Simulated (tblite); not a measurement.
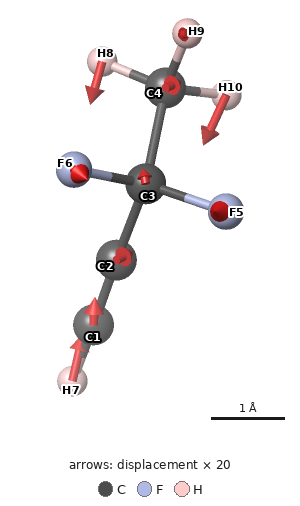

This is a relaxation of C₄H₄F₂. The starting structure is drawn; red arrows show the displacements, 20 times their true length. The two geometries are superimposed by the best rigid fit.

Style: ball-and-stick. Shown from a free direction.

Theory: tblite 0.8.0, GFN2-xTB geometry optimisation, gas phase. 

### Which element moves most?

Hydrogen: up to 0.039 Å, against 0.026 Å for fluorine.

### What happened in the run?

The largest move after the best rigid fit is that of H10, 0.039 Å. By element the largest moves are H 0.039 Å, F 0.026 Å, C 0.020 Å. Among the contacts that change: C4–H10 1.108 → 1.087 Å, C1–C2 1.214 → 1.196 Å, C3–F5 1.357 → 1.369 Å, C1–H7 1.060 → 1.050 Å. Bond angles that change, for instance: H9–C4–H10 106.7° → 109.7°, C3–C4–H8 111.9° → 109.4°, F5–C3–F6 106.8° → 104.6°. The energy falls by 0.046 eV in 26 geometry steps.

The GFN2-xTB geometry optimisation behind this (10 atoms in its input) needed 0.13 s of wall time on one thread of Arm Neoverse N1, with a peak memory of 0.18 GiB. The host was shared, so the time is rough.
